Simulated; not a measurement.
## Electronic structure of C3H9B···C3H6 in real space

The calculation's input:

```
crystal:
  periodic: [false, false, false]
  atoms:
    - {symbol: B, position_ang: [0.320018, 0.635248, -1.117516]}
    - {symbol: C, position_ang: [1.181619, 1.403952, -0.050370]}
    - {symbol: C, position_ang: [0.966115, -0.537688, -1.941217]}
    - {symbol: C, position_ang: [-1.083130, 1.209566, -1.533385]}
    - {symbol: C, position_ang: [-1.314113, -1.363368, 0.636032]}
    - {symbol: C, position_ang: [-0.249084, -1.379850, 1.426777]}
    - {symbol: C, position_ang: [-0.118522, -0.626315, 2.703491]}
    - {symbol: H, position_ang: [0.587460, 1.810539, 0.772141]}
    - {symbol: H, position_ang: [2.017551, 0.831305, 0.358485]}
    - {symbol: H, position_ang: [1.618458, 2.275842, -0.559492]}
    - {symbol: H, position_ang: [0.251886, -1.164801, -2.479689]}
    - {symbol: H, position_ang: [1.624323, -1.174314, -1.344173]}
    - {symbol: H, position_ang: [1.612950, -0.075272, -2.701768]}
    - {symbol: H, position_ang: [-0.901691, 1.915577, -2.358076]}
    - {symbol: H, position_ang: [-1.587028, 1.778303, -0.748320]}
    - {symbol: H, position_ang: [-1.769497, 0.457361, -1.929477]}
    - {symbol: H, position_ang: [-1.349632, -1.942312, -0.279094]}
    - {symbol: H, position_ang: [-2.191216, -0.772088, 0.880326]}
    - {symbol: H, position_ang: [0.606423, -1.986950, 1.136689]}
    - {symbol: H, position_ang: [-1.011621, -0.033992, 2.911379]}
    - {symbol: H, position_ang: [0.743262, 0.047354, 2.673307]}
    - {symbol: H, position_ang: [0.045470, -1.308295, 3.543850]}
basis:
  gaussian: {orbitals: def2-TZVPP}
hamiltonian: {xc: pbe0, dispersion: d4}
output: {orbitals: {seedname: orbitals}}
```

Launched as:

```sh
dft run in.yaml --threads 4 --pin off --events-out ev --progress --plain --max-ram 66560MiB --backend cuda --devices 0, --max-vram 37GiB
```

The reactant side of a reaction path; geometry: PBE0-D4/def2-TZVP.

All numbers below come from RKS PBE0-D4/def2-TZVPP.

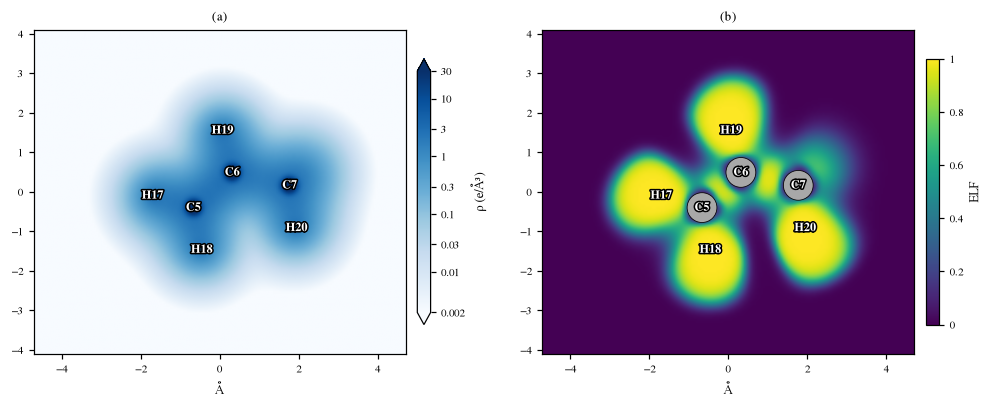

Figure 1. (a) total electron density; (b) electron localisation function on the plane of atoms C7, C6 and H19. Grey discs cover the atomic cores in the ELF map.

Read the bonding off the picture.

Answer. The plane passes through C and H nuclei. C–C (1.33 Å): ρ at the midpoint is about 2.4 e/Å³; the ELF peaks at about 0.90 between the atoms: a multiple bond. C–H (1.08 Å): ρ is about 2 e/Å³ halfway; the ELF climbs to about 1 towards the hydrogen, as it does in any bond to H: an ordinary covalent bond to hydrogen. C–C (1.49 Å): the density is about 1.8 e/Å³ at the midpoint; the ELF peaks at about 0.95 between the atoms: a covalent bond.

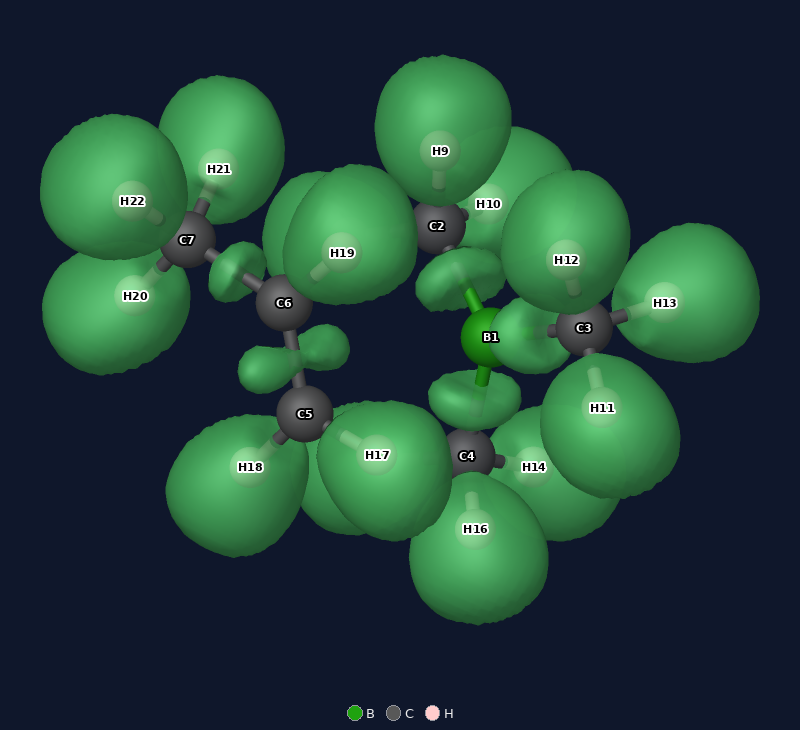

Figure 2. Isosurface of the ELF at 0.85 (green), seen at a tilt. Core shells and regions of very low density are left out.

Identify the bonds, lone pairs and shells in this picture.

Answer. At this value the surface marks out three regions between bonded B–C atoms (shared pairs), two regions between bonded C–C atoms (shared pairs) and 15 regions around hydrogen nuclei. Along the contacts the grid gives the following. C5···B1 (3.12 Å): the ELF peaks at about 0.70 in the valence shell of C, 0.9 Å from its nucleus, and is about 0.05 at the midpoint.

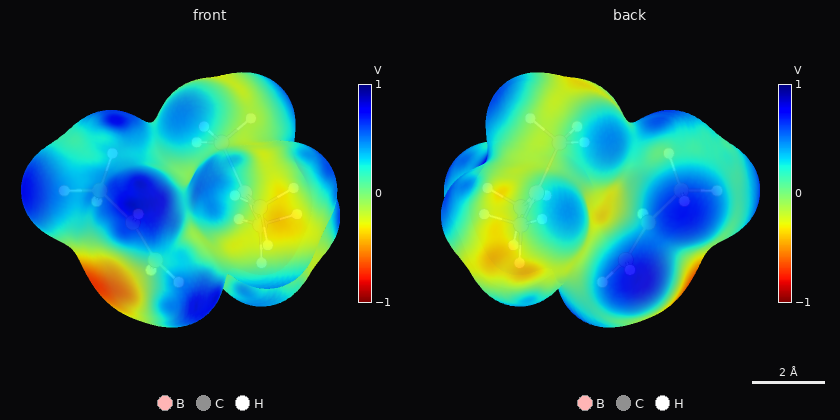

Figure 3. The electrostatic potential painted on the density surface at 0.002 e/bohr³, seen from the front and from behind; the colour scale runs from red (negative) to blue (positive).

Describe the electrostatic potential map.

Answer. The most negative region (about −0.7 V) lies over the π face of C5 and C6, the most positive (about +0.8 V) over the B and H atoms.

Time and hardware: the PBE0-D4/def2-TZVPP run behind this (22 atoms in its input) needed 4.9 s (wall time) on one NVIDIA H100 GPU, with 4 threads of AMD EPYC 7R13. The host and GPU were shared with other jobs. The program was a development build.
